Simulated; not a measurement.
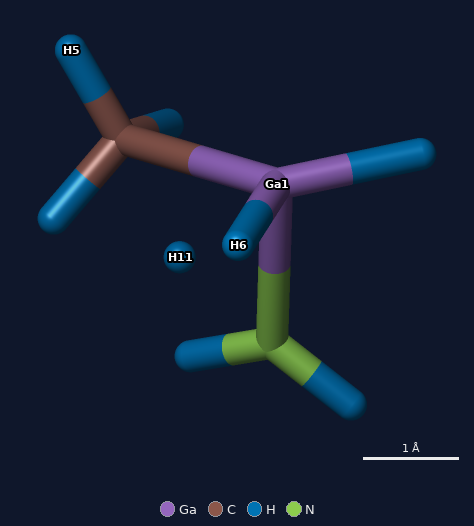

Fig. 1: The structure as given in the input (stick view, seen at a tilt; atoms are numbered from 1 in the order of the input). Sticks mark near contacts. Bond lengths as drawn: C–Ga 2.33 Å, C–H 1.11 Å, Ga–H 1.57 Å, Ga–N 2.23 Å and H–N 1.06 Å.

Geometry relaxation, with input and output: CH8GaN (part 1 of 2)

System: CH8GaN.
Method: RKS PBE/def2-SVP.

The input holds or restrains some coordinates. It belongs to a series of runs on one base structure; here: pulled along the bonds that form and break, towards end A. Figures and captions count atoms from 1; the log counts them from 0 in places.

**The input**
```yaml
crystal:
  periodic: [false, false, false]
  atoms:
    - { symbol: Ga, position_ang: [0.0, 0.0, 0.0] }
    - { symbol: C, position_ang: [0.0, 0.0, 2.33] }
    - { symbol: H, position_ang: [-0.9996, -0.3092, 2.7005] }
    - { symbol: H, position_ang: [0.7676, -0.7111, 2.7005] }
    - { symbol: H, position_ang: [0.232, 1.0203, 2.7005] }
    - { symbol: H, position_ang: [1.3596, 0.0, -0.785] }
    - { symbol: H, position_ang: [-1.3596, 0.0, -0.785] }
    - { symbol: "N", position_ang: [-0.2856, -2.0969, 0.7032] }
    - { symbol: H, position_ang: [-0.7008, -2.8225, 0.0515] }
    - { symbol: H, position_ang: [-0.0061, -2.368, 1.6891] }
    - { symbol: H, position_ang: [-0.1817, -1.3338, 1.8626] }
basis:
  gaussian: { orbitals: def2-SVP }
hamiltonian:
  xc: pbe
relax:
  f_tol: 0.15
  max_steps: 25
  restrain:
    - { distance: [0, 7], at: 3.13, k: 30.0 }
    - { distance: [10, 1], at: 2.31, k: 30.0 }
    - { distance: [0, 1], at: 1.98, k: 30.0 }
    - { distance: [10, 7], at: 1.06, k: 30.0 }
```

Run on 2 threads of Arm Neoverse V1, 24 GiB of memory available, shared host.

Run as:
```bash
dft run input.yaml --threads 2 --pin off --max-ram 3072MiB --backend cpu --events-out ev --progress --plain --runs-dir out
```

**Log**
```
The last accepted step is kept in [file] (removed where the run ends without a failure and the disk answers)
Engine: dft, aarch64-unknown-linux-gnu
Functional definition: PBE
  parameter kappa = 0.804
  parameter beta = 0.06672455060314922
  exchange = pbe_x(kappa = kappa, mu = beta*pi^2/3)
  correlation = pbe_c(beta = beta)
1149 factors; their error is unknown
mean field evaluation 1: about -54997.2211 eV, gradient 7.9e1 eV
mean field evaluation 2: about -54932.7476 eV, gradient 1.5e2 eV
mean field evaluation 4: about -55010.0082 eV, gradient 1.6e1 eV
mean field evaluation 8: about -55010.6868 eV, gradient 2.2e-1 eV
mean field evaluation 16: about -55010.6438 eV, gradient 2.6e-3 eV
mean field -55010.64384837 eV, -2021.6038738740 hartree, gradient 2.2e-5 eV, S^2 0.000000; 0 other end points of the search recorded, 0 dependent functions left out
the calculation of the forces begins
reference -55010.64388869 eV, -2021.6038753557 hartree; 26, 26 occupied and 74, 74 virtual orbitals, 1149 factors
relax step   1: F+E_penalty+E_count = -55010.64384837 eV  Δ(F+E_penalty+E_count) = +0.000e0 eV  max|allowed force component| = 3.071e0 eV/Å  E_restraint = 27.38829553 eV  max|allowed force component, restraints' pulls added| = 2.831e1 eV/Å  Δτ_max = 0.0000 Å  (29 SCF iters, accepted)
  distance Ga 0 - N 7 = 2.2300 Å
  distance H 10 - C 1 = 1.4250 Å
  distance Ga 0 - C 1 = 2.3300 Å
  distance H 10 - N 7 = 1.3919 Å
these checks for a lower state are left out or cut short: starts, cluster_reference, orbital_swaps, neighbouring_geometries, increment
1149 factors; their error is unknown
mean field -55010.51784779 eV, -2021.5992434379 hartree, gradient 9.9e-6 eV, S^2 0.000000; 0 other end points of the search recorded, 0 dependent functions left out
[... from here on the field's lines of each further geometry are left out, up to the last ...]
relax step   2: F+E_penalty+E_count = -55010.51784779 eV  Δ(F+E_penalty+E_count) = +1.260e-1 eV  max|allowed force component| = 5.431e0 eV/Å  E_restraint = 12.68691492 eV  max|allowed force component, restraints' pulls added| = 1.775e1 eV/Å  Δτ_max = 0.1997 Å  (34 SCF iters, accepted)
relax step   3: F+E_penalty+E_count = -55010.88388080 eV  Δ(F+E_penalty+E_count) = -3.660e-1 eV  max|allowed force component| = 6.056e0 eV/Å  E_restraint = 4.32104483 eV  max|allowed force component, restraints' pulls added| = 8.294e0 eV/Å  Δτ_max = 0.1947 Å  (35 SCF iters, accepted)
relax step   4: F+E_penalty+E_count = -55012.10116691 eV  Δ(F+E_penalty+E_count) = -1.217e0 eV  max|allowed force component| = 3.797e0 eV/Å  E_restraint = 0.78030214 eV  max|allowed force component, restraints' pulls added| = 4.194e0 eV/Å  Δτ_max = 0.1948 Å  (30 SCF iters, accepted)
relax step   5: F+E_penalty+E_count = -55013.34156460 eV  Δ(F+E_penalty+E_count) = -1.240e0 eV  max|allowed force component| = 3.751e0 eV/Å  E_restraint = 0.04900723 eV  max|allowed force component, restraints' pulls added| = 3.026e0 eV/Å  Δτ_max = 0.1948 Å  (27 SCF iters, accepted)
relax step   6: F+E_penalty+E_count = -55014.15466260 eV  Δ(F+E_penalty+E_count) = -8.131e-1 eV  max|allowed force component| = 3.425e0 eV/Å  E_restraint = 0.03929167 eV  max|allowed force component, restraints' pulls added| = 3.507e0 eV/Å  Δτ_max = 0.1938 Å  (28 SCF iters, accepted)
relax step   7: F+E_penalty+E_count = -55014.41946436 eV  Δ(F+E_penalty+E_count) = -2.648e-1 eV  max|allowed force component| = 2.031e0 eV/Å  E_restraint = 0.02714736 eV  max|allowed force component, restraints' pulls added| = 1.206e0 eV/Å  Δτ_max = 0.1945 Å  (26 SCF iters, accepted)
relax step   8: F+E_penalty+E_count = -55014.59125842 eV  Δ(F+E_penalty+E_count) = -1.718e-1 eV  max|allowed force component| = 1.219e0 eV/Å  E_restraint = 0.01553564 eV  max|allowed force component, restraints' pulls added| = 2.241e-1 eV/Å  Δτ_max = 0.2000 Å  (27 SCF iters, accepted)
relax step   9: F+E_penalty+E_count = -55014.63834788 eV  Δ(F+E_penalty+E_count) = -4.709e-2 eV  max|allowed force component| = 9.473e-1 eV/Å  E_restraint = 0.01177888 eV  max|allowed force component, restraints' pulls added| = 1.173e-1 eV/Å  Δτ_max = 0.2000 Å  (27 SCF iters, accepted)
relax step  10: F+E_penalty+E_count = -55014.62111554 eV  Δ(F+E_penalty+E_count) = +1.723e-2 eV  max|allowed force component| = 9.730e-1 eV/Å  E_restraint = 0.01792091 eV  max|allowed force component, restraints' pulls added| = 1.061e0 eV/Å  Δτ_max = 0.1952 Å  (26 SCF iters, rejected (line search))
relax step  11: F+E_penalty+E_count = -55014.64611287 eV  Δ(F+E_penalty+E_count) = -7.765e-3 eV  max|allowed force component| = 7.440e-1 eV/Å  E_restraint = 0.00833237 eV  max|allowed force component, restraints' pulls added| = 2.994e-1 eV/Å  Δτ_max = 0.0938 Å  (26 SCF iters, accepted)
relax step  12: F+E_penalty+E_count = -55014.66048280 eV  Δ(F+E_penalty+E_count) = -1.437e-2 eV  max|allowed force component| = 7.993e-1 eV/Å  E_restraint = 0.01033558 eV  max|allowed force component, restraints' pulls added| = 1.114e-1 eV/Å  Δτ_max = 0.1000 Å  (28 SCF iters, accepted)
relax step  13: F+E_penalty+E_count = -55014.66053260 eV  Δ(F+E_penalty+E_count) = -4.981e-5 eV  max|allowed force component| = 7.969e-1 eV/Å  E_restraint = 0.01023262 eV  max|allowed force component, restraints' pulls added| = 5.604e-1 eV/Å  Δτ_max = 0.1464 Å  (27 SCF iters, accepted)
the calculation of the forces begins
reference -55014.66770681 eV, -2021.7517479441 hartree; 26, 26 occupied and 74, 74 virtual orbitals, 1149 factors
relax step  14: F+E_penalty+E_count = -55014.66766416 eV  Δ(F+E_penalty+E_count) = -7.132e-3 eV  max|allowed force component| = 8.073e-1 eV/Å  E_restraint = 0.01141366 eV  max|allowed force component, restraints' pulls added| = 4.406e-2 eV/Å  Δτ_max = 0.1240 Å  (26 SCF iters, accepted)
  distance Ga 0 - N 7 = 3.1116 Å
  distance H 10 - C 1 = 2.3209 Å
  distance Ga 0 - C 1 = 1.9850 Å
  distance H 10 - N 7 = 1.0434 Å
1149 factors; their error is unknown
mean field evaluation 128: about -55014.6677 eV, gradient 5.4e-3 eV
```

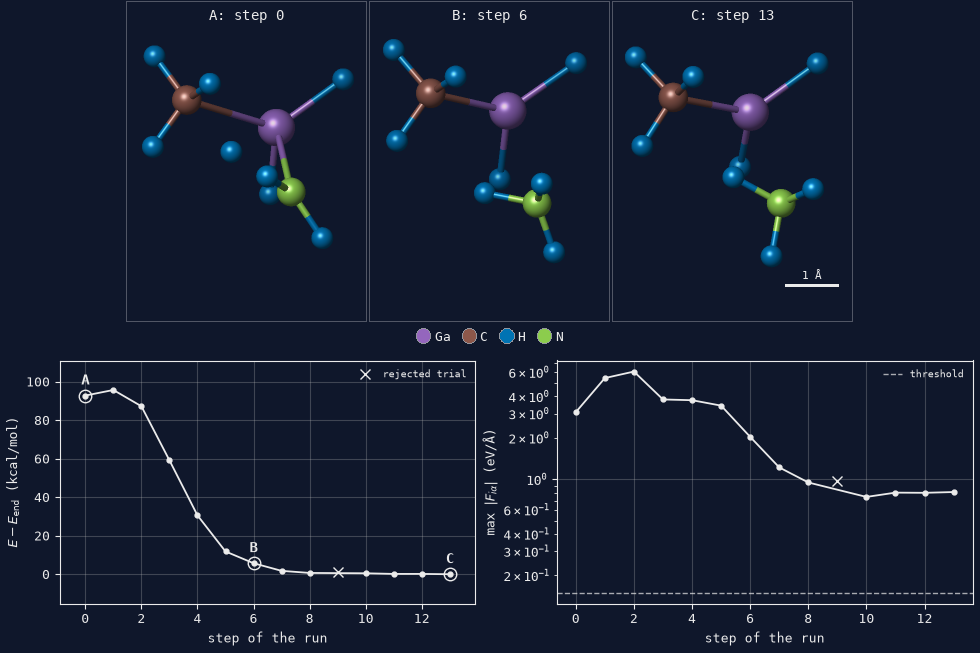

Fig. 2: Frames of the restrained relaxation (ball-and-stick view, seen at a tilt) above the curves, on which the letters mark them (the first geometry is step 0 here and step 1 in the log).

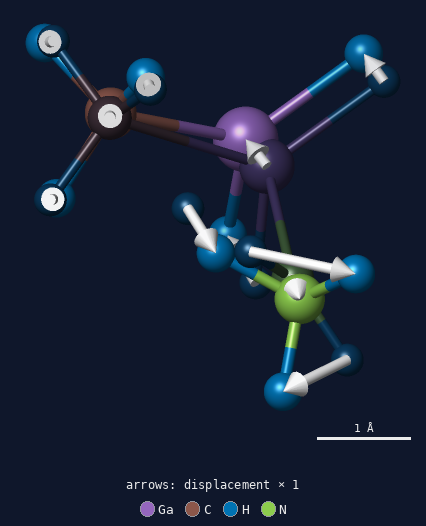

Fig. 3: Start (faint) and end (solid) with the displacements as white arrows, at true length (ball-and-stick view, seen at a tilt). The two geometries are laid on each other by the best rigid fit. After 13 geometry steps the energy has fallen by 92.8 kcal/mol. Largest force component: 3.1 eV/Å at the start, 0.81 eV/Å at the end. The line search rejected the trial step at point 9 (counted from 0) and went back. The largest move after the best rigid fit is that of H10, 1.23 Å. By element the largest moves are H 1.23 Å, N 0.57 Å, Ga 0.40 Å, C 0.35 Å. Among the contacts that change: Ga1–N8 2.230 → 3.112 Å, N8–H11 1.392 → 1.043 Å, Ga1–C2 2.330 → 1.985 Å, N8–H10 1.060 → 1.027 Å. New bonds form: N8–H11 (1.39 → 1.04 Å). Bonds break: Ga1–N8 (2.23 → 3.11 Å). Among the angles that change: H9–N8–H10 120.0° → 107.5°, H3–C2–H5 109.4° → 106.4°, Ga1–C2–H3 109.5° → 112.2°. (Atoms are counted from 1 in the order of the input.)

```
mean field -55014.66766416 eV, -2021.7517463767 hartree, gradient 2.5e-5 eV, S^2 0.000000; 1 other end points of the search recorded, 0 dependent functions left out
the calculation of the forces begins
reference -55014.66770681 eV, -2021.7517479441 hartree; 26, 26 occupied and 74, 74 virtual orbitals, 1149 factors
Total energy: -55014.66770681 eV, -2021.7517479441 hartree
Atom 0 at     0.107516     0.371667     0.136090 Å, force    -0.051586    -0.516069     0.009279 eV/Å
Atom 1 at    -0.071270     0.266454     2.110197 Å, force     0.066000     0.293331     0.195604 eV/Å
Atom 2 at    -1.074802    -0.087601     2.422216 Å, force    -0.009411    -0.000119     0.002466 eV/Å
Atom 3 at     0.711331    -0.376844     2.562087 Å, force    -0.002318    -0.001416     0.002107 eV/Å
Atom 4 at     0.062021     1.273761     2.562561 Å, force    -0.024257     0.007577    -0.010127 eV/Å
Atom 5 at     1.539503     0.260709    -0.531047 Å, force     0.018810     0.020178    -0.009024 eV/Å
Atom 6 at    -1.160604     0.729964    -0.746804 Å, force    -0.001299    -0.020090    -0.003148 eV/Å
Atom 7 at    -0.279547    -2.611818     0.930327 Å, force     0.013534     0.807349     0.239960 eV/Å
Atom 8 at    -1.161170    -3.134633     0.868700 Å, force    -0.005065     0.003783     0.021901 eV/Å
Atom 9 at     0.475048    -3.294725     1.066329 Å, force     0.012805     0.009007    -0.004757 eV/Å
Atom 10 at    -0.322227    -2.018135     1.787243 Å, force    -0.017214    -0.603533    -0.444261 eV/Å
Dipole moment:    -0.086465    -0.424028     0.423792 e Å
```

**Trajectory as extended XYZ (Å, eV, eV/Å), 14 frames, from step=1 to step=14**
```
11
Properties=species:S:1:pos:R:3:forces:R:3 step=1 energy=-55010.64385
Ga    0.0000    0.0000    0.0000   -0.0166  -2.2174   1.5145
C     0.0000    0.0000    2.3300   -0.4979   0.1196  -1.2624
H    -0.9996   -0.3092    2.7005   -0.1326   0.4573   0.4059
H     0.7676   -0.7111    2.7005    0.5914   0.2014   0.6607
H     0.2320    1.0203    2.7005    0.1694  -0.2678   0.0518
H     1.3596    0.0000   -0.7850    0.2968   0.4013   0.1721
H    -1.3596    0.0000   -0.7850   -0.2791   0.5135   0.1816
N    -0.2856   -2.0969    0.7032    1.0330   1.3454   0.2777
H    -0.7008   -2.8225    0.0515   -0.1125   0.5134   1.9441
H    -0.0061   -2.3680    1.6891    0.9229  -3.0705  -1.4344
H    -0.1817   -1.3338    1.8626   -1.9747   2.0039  -2.5118
```

The PBE/def2-SVP relaxation behind this (11 atoms in its input) took 25 s of wall time on 2 threads of Arm Neoverse V1. The machine was shared, and the program was a development build.
